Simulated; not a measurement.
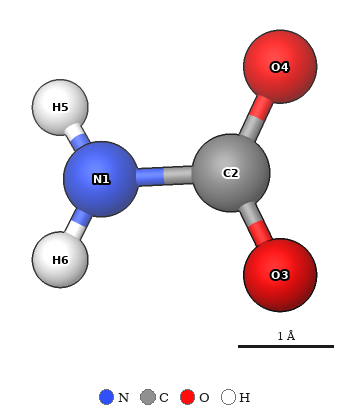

Figure 1. The structure as given in the input (ball-and-stick view, seen at a tilt; atoms are numbered from 1 in the order of the input). Bond lengths as drawn: C–N 1.39 Å, C–O 1.25 Å and H–N 0.95 Å.

## Two runs on CH2NO2

System: CH2NO2, charge −1.
Method of run A: RKS PBE0-D4/def2-TZVPD.

Text and figures count atoms from 1; the logs count them from 0 in places.

**The input, run A**
```yaml
crystal:
  periodic: [false, false, false]
  atoms:
    - { symbol: "N", position_ang: [0.751225, 0.127822, 0.213336] }
    - { symbol: C, position_ang: [-0.248121, 0.270681, -0.74351] }
    - { symbol: O, position_ang: [-0.916639, 1.320248, -0.653269] }
    - { symbol: O, position_ang: [-0.318704, -0.658457, -1.573191] }
    - { symbol: H, position_ang: [1.367333, -0.593221, 0.131749] }
    - { symbol: H, position_ang: [0.930435, 0.852575, 0.803899] }
total_charge: -1
basis:
  gaussian: { orbitals: def2-TZVPD }
hamiltonian:
  xc: pbe0
  dispersion: d4
output:
  forces: true
```

Launched with:
```bash
dft run input.yaml --threads 1 --pin off --max-ram 2560MiB --backend cpu --events-out ev --progress --plain --runs-dir out
```

Hardware: 1 thread of Arm Neoverse N1, 98 GiB of memory available, shared host.

**Output (run A)**
```
Engine: dft, aarch64-unknown-linux-gnu
Functional definition: PBE0
  parameter a = 0.25
  parameter kappa = 0.804
  parameter beta = 0.06672455060314922
  exchange = (1 - a)*pbe_x(kappa = kappa, mu = beta*pi^2/3) + a*exact_x
  correlation = pbe_c(beta = beta)
823 factors; their error is unknown
mean field evaluation 1: about -6647.3748 eV, gradient 4.6e1 eV
mean field evaluation 2: about -6643.9141 eV, gradient 6.5e1 eV
mean field evaluation 4: about -6650.8027 eV, gradient 2.5e0 eV
mean field evaluation 8: about -6650.8386 eV, gradient 2.6e-2 eV
mean field -6650.83860836 eV, -244.4138107569 hartree, gradient 5.6e-5 eV, S^2 0.000000; 0 other end points of the search recorded, 0 dependent functions left out
the calculation of the forces begins
reference -6650.83864187 eV, -244.4138119883 hartree; 16, 16 occupied and 156, 156 virtual orbitals, 823 factors
Total energy: -6650.91659625 eV, -244.4166767588 hartree
Atom 0 at     0.751225     0.127822     0.213336 Å, force    -1.624655    -0.222939    -0.576480 eV/Å
Atom 1 at    -0.248121     0.270681    -0.743510 Å, force    -0.145644     0.207326    -0.540644 eV/Å
Atom 2 at    -0.916639     1.320248    -0.653269 Å, force    -0.382914     0.262551    -0.024730 eV/Å
Atom 3 at    -0.318704    -0.658457    -1.573191 Å, force    -0.213380    -0.298495    -0.285560 eV/Å
Atom 4 at     1.367333    -0.593221     0.131749 Å, force     1.823864    -2.094046    -0.271820 eV/Å
Atom 5 at     0.930435     0.852575     0.803899 Å, force     0.542728     2.145603     1.699234 eV/Å
Dipole moment:     0.681559    -0.060233     0.572562 e Å
```

The input of run B differs as follows (lines with − go, lines with + come):
```diff
-    - { symbol: C, position_ang: [-0.248121, 0.270681, -0.74351] }
-    - { symbol: O, position_ang: [-0.916639, 1.320248, -0.653269] }
-    - { symbol: O, position_ang: [-0.318704, -0.658457, -1.573191] }
-    - { symbol: H, position_ang: [1.367333, -0.593221, 0.131749] }
-    - { symbol: H, position_ang: [0.930435, 0.852575, 0.803899] }
+    - { symbol: C, position_ang: [-0.498501, 0.178096, -0.707107] }
+    - { symbol: O, position_ang: [-1.213865, 1.190795, -0.568011] }
+    - { symbol: O, position_ang: [-0.615931, -0.78791, -1.487934] }
+    - { symbol: H, position_ang: [1.376075, -0.794276, 0.223916] }
+    - { symbol: H, position_ang: [0.864824, 0.897569, 1.010455] }
```

Predict how the results change.

With the same method and basis, run B lies 11.6 kcal/mol higher. The largest force goes from 2.790 to 3.689 eV/Å.

**Output (run B)**
```
Engine: dft, aarch64-unknown-linux-gnu
Functional definition: PBE0
  parameter a = 0.25
  parameter kappa = 0.804
  parameter beta = 0.06672455060314922
  exchange = (1 - a)*pbe_x(kappa = kappa, mu = beta*pi^2/3) + a*exact_x
  correlation = pbe_c(beta = beta)
823 factors; their error is unknown
mean field evaluation 1: about -6647.3987 eV, gradient 4.1e1 eV
mean field evaluation 2: about -6643.2441 eV, gradient 6.5e1 eV
mean field evaluation 4: about -6650.3007 eV, gradient 2.9e0 eV
mean field evaluation 8: about -6650.3165 eV, gradient 5.9e-2 eV
mean field evaluation 16: about -6650.3385 eV, gradient 4.3e-5 eV
mean field -6650.33854396 eV, -244.3954337292 hartree, gradient 4.3e-5 eV, S^2 0.000000; 0 other end points of the search recorded, 0 dependent functions left out
the calculation of the forces begins
reference -6650.33857875 eV, -244.3954350078 hartree; 16, 16 occupied and 156, 156 virtual orbitals, 823 factors
Total energy: -6650.41538117 eV, -244.3982574447 hartree
Atom 0 at     0.751225     0.127822     0.213336 Å, force     0.495393    -0.204273     0.761458 eV/Å
Atom 1 at    -0.498501     0.178096    -0.707107 Å, force     0.858134    -0.038494     0.640754 eV/Å
Atom 2 at    -1.213865     1.190795    -0.568011 Å, force     0.704861    -0.477227     0.267158 eV/Å
Atom 3 at    -0.615931    -0.787910    -1.487934 Å, force     0.443215     0.388537     0.669650 eV/Å
Atom 4 at     1.376075    -0.794276     0.223916 Å, force    -2.113320     3.019983     0.157426 eV/Å
Atom 5 at     0.864824     0.897569     1.010455 Å, force    -0.388284    -2.688527    -2.496446 eV/Å
Dipole moment:     0.528014    -0.060038     0.472337 e Å
```

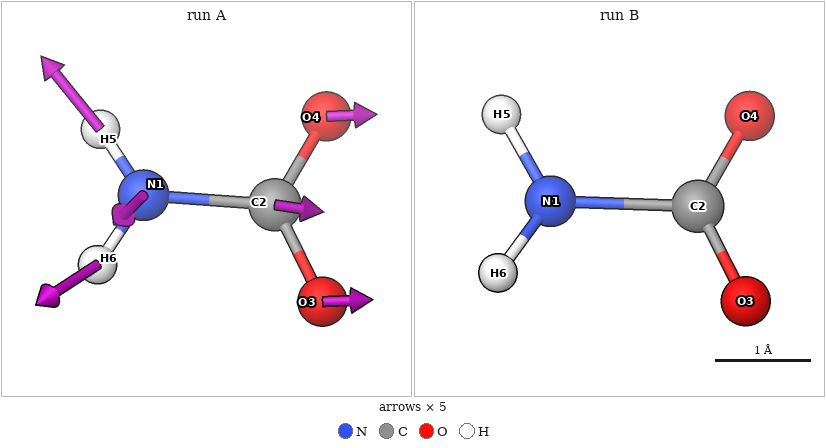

Figure 2. The two input geometries at one scale (ball-and-stick view, seen at a tilt). The pink arrows on the first give the shifts of the atoms after the best rigid fit, magnified 5 times. The largest moves after the best rigid fit, 0.20 Å, are those of H5 and H6. By element the largest moves are H 0.20 Å, N 0.14 Å, O 0.11 Å, C 0.11 Å. Among the contacts that change: N1–C2 1.391 → 1.553 Å, N1–H5 0.952 → 1.114 Å.

**The two runs side by side**

```csv
quantity,run A,run B
outcome,converged,converged
total energy (hartree),−244.416677,−244.398257
largest force (eV/Å),2.790,3.689
basis functions,172,172
wall time (shared host),7.6 s,8 s
```
